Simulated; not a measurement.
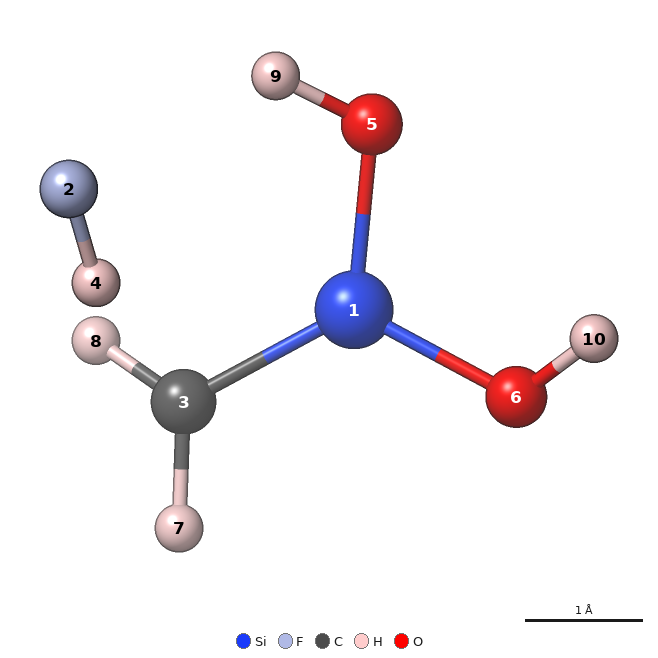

Orthographic view. Depth is shown by fading: the farther an atom, the more it takes the colour of the background. Computed geometry: PBE0-D4/def2-TZVP optimisation.

List the bonded neighbours of every atom.

Si1: C3, O5, O6
F2: H4
C3: Si1, H7, H8
H4: F2
O5: Si1, H9
O6: Si1, H10
H7: C3
H8: C3
H9: O5
H10: O6

Timing: the PBE0-D4/def2-TZVP run behind this (10 atoms in its input) took 45 s of wall time on 4 threads of Arm Neoverse V1. The host was shared with other jobs. The program was a development build.
